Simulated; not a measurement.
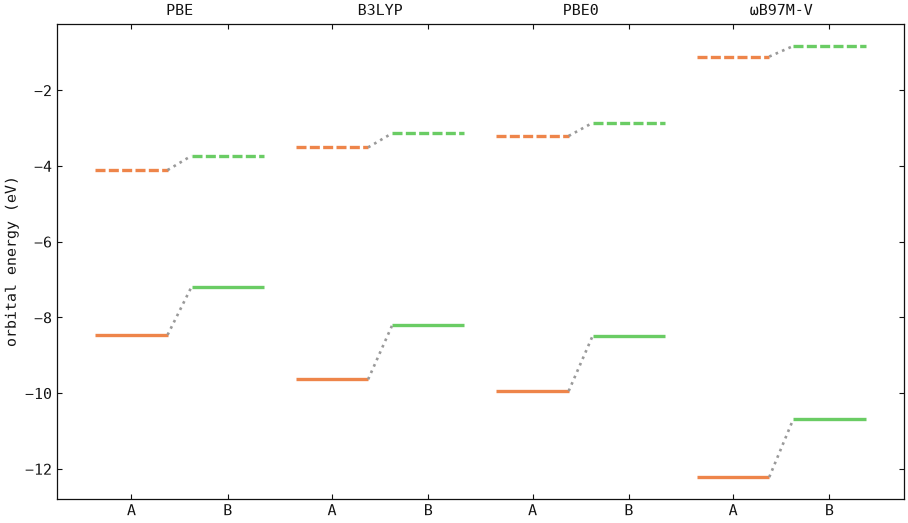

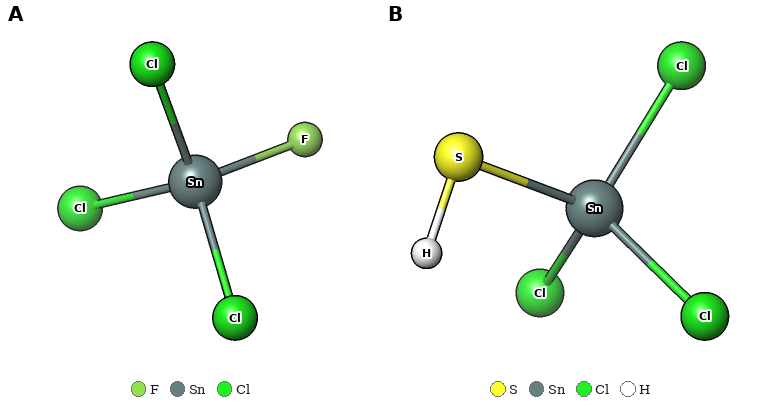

One change: A, SnCl₃F (SMILES [F][Sn]([Cl])([Cl])[Cl]), becomes B, SnHSCl₃ (SMILES [SH][Sn]([Cl])([Cl])[Cl]). F on Sn is replaced by SH. HOMO (solid) and LUMO (dashed) computed in def2-TZVPP at PBE0-D4/def2-TZVP geometries, both minima by their frequencies, gas phase.

**What does the change do to HOMO and LUMO?**

PBE: the HOMO rises by 1.28 eV, the LUMO rises by 0.38 eV, and the separation goes from 4.35 to 3.46 eV. B3LYP: the HOMO rises by 1.43 eV, the LUMO rises by 0.37 eV, and the separation goes from 6.13 to 5.07 eV. PBE0: the HOMO rises by 1.47 eV, the LUMO rises by 0.35 eV, and the separation goes from 6.74 to 5.62 eV. ωB97M-V: the HOMO rises by 1.53 eV, the LUMO rises by 0.28 eV, and the separation goes from 11.11 to 9.85 eV.

**Do the functionals agree on the effect?**

They agree on the direction for both levels; the HOMO shift lies between 1.28 and 1.53 eV and the LUMO shift between 0.28 and 0.38 eV, while the separations themselves differ by up to 6.8 eV between functionals.

Known limits of this run: core potentials past krypton; spin-orbit coupling is left out, and with Sn it can shift these values.
